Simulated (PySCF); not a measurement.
# C2H9FSSi2: what the fields show

```xyz
15

C    -1.4948   -0.6657   -1.8977
Si   -0.3973    0.2954   -0.6952
C    -1.1675    0.2324    1.0644
F    -0.4733    1.0809    1.9088
S     1.5216   -0.6664   -0.6768
Si    2.5212    0.1454    1.0597
H    -1.6096   -1.7017   -1.5916
H    -1.0530   -0.6667   -2.8883
H    -2.4835   -0.2246   -1.9723
H    -0.2325    1.7066   -1.0439
H    -1.1151   -0.7605    1.5183
H    -2.2064    0.5675    1.0804
H     3.8830   -0.3200    0.8552
H     2.3903    1.5929    1.0098
H     1.9124   -0.4349    2.2472
```

Geometry: GFN2-xTB.

Level of theory: PySCF 2.14.0, wB97X-D/def2-SVPD, SCF density, gas phase.

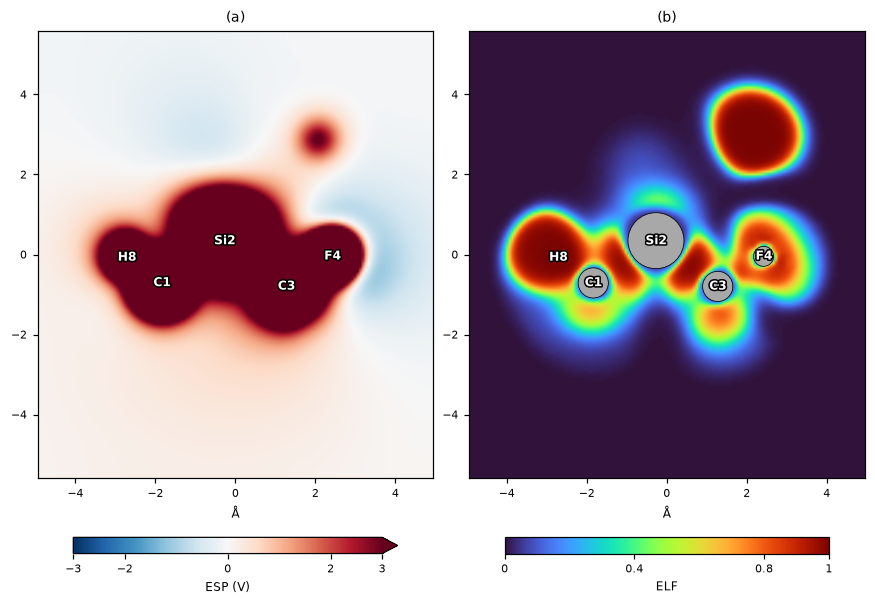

Figure 1. (a) molecular electrostatic potential; (b) ELF on the plane of atoms Si2, C1 and H8. Grey discs cover the atomic cores in the ELF map.

Q: Describe what can be read from this map.

A: The plane passes through C, Si, F and H nuclei.
C–F (1.38 Å): the ELF peaks at about 0.85 between the atoms: a polar covalent bond.
C–Si (1.89 Å): the ELF peaks at about 0.95 between the atoms (localised, covalent bonding).
C–H (1.08 Å): the ELF climbs to about 1 towards the hydrogen, as it does in any bond to H (a covalent bond by its length).
The ELF also peaks beside F4, away from the bonds: lone-pair regions.
In this plane, outside the dense part of the molecule, the potential is most negative (−1.1 V) near F4.

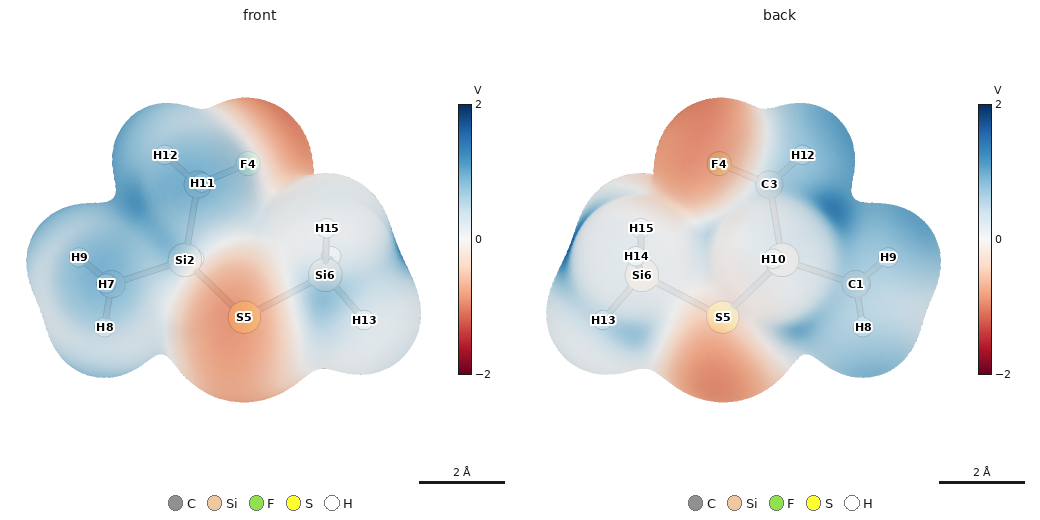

Figure 2. The molecular electrostatic potential painted on the density surface at 0.002 e/bohr³, seen from the front and from behind; red is negative and blue positive.

Q: Which sites attract a positive test charge, and which a negative one?

A: A positive charge is drawn to the negative regions and a negative charge to the positive ones. The most negative region (about −1.0 V) lies over F4 and S5, the most positive (about +1.5 V) over Si6.

Q: What dipole moment does the calculation give?

A: Its dipole moment is 1.73 D.

Run time: the TDDFT wB97X-D/def2-SVPD run behind this (15 atoms in its input) took 85 s on one thread of Arm Neoverse N1, with a peak memory of 0.88 GiB. The host was shared with other jobs.
